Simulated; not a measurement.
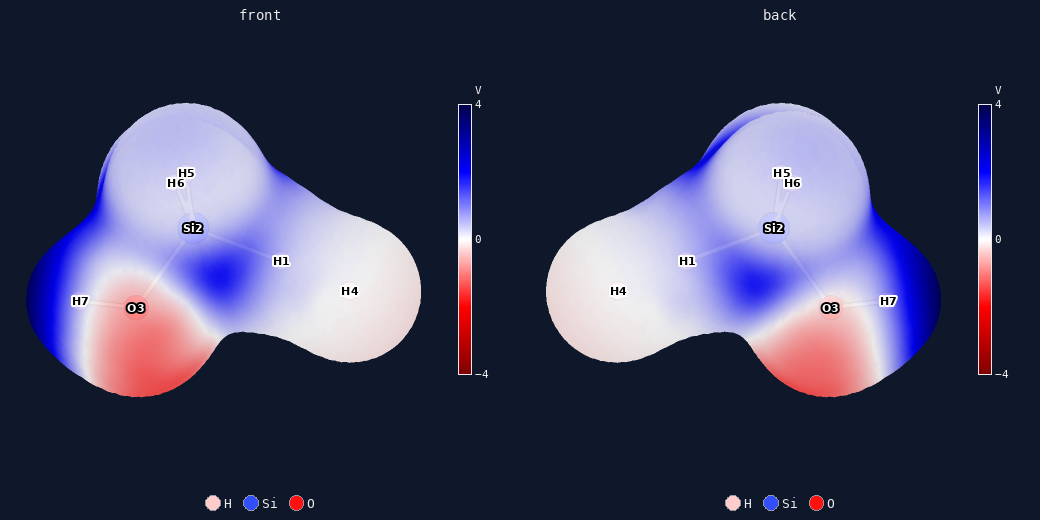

Figure 1: H4OSi···H (doublet). The molecular electrostatic potential painted on the density surface at 0.004 e/bohr³, seen from the front and from behind; the colour scale runs from red (negative) to blue (positive).

A transition-state structure; geometry: PBE0-D4/def2-TZVP.

The calculation used UKS PBE0-D4/def2-TZVPP.

```yaml
atoms:
  - { symbol: H, position_ang: [-0.7585, -0.7052, 0.8864] }
  - { symbol: Si, position_ang: [0.2157, 0.2619, 0.1456] }
  - { symbol: O, position_ang: [0.0119, -0.0571, -1.4554] }
  - { symbol: H, position_ang: [-1.5500, -1.5186, 1.4290] }
  - { symbol: H, position_ang: [-0.1353, 1.6685, 0.4867] }
  - { symbol: H, position_ang: [1.6114, -0.0051, 0.5922] }
  - { symbol: H, position_ang: [0.6048, 0.3558, -2.0843] }
```

Question: Where is the surface potential most negative and most positive?

Answer: The most negative region (about −1.4 V, or −32 kcal/mol for a unit charge) lies over O3, the most positive (about +3.7 V, or +85 kcal/mol for a unit charge) over H7. O3 is a likely acceptor of a hydrogen bond.

Run time: the PBE0-D4/def2-TZVPP run behind this (7 atoms in its input) took 1.8 s of wall time on 2 threads of Arm Neoverse V2. Command: `dft run in.yaml --threads 2 --pin off --events-out ev --progress --plain --max-ram 4352MiB`. The host was shared with other jobs. The program was a development build.
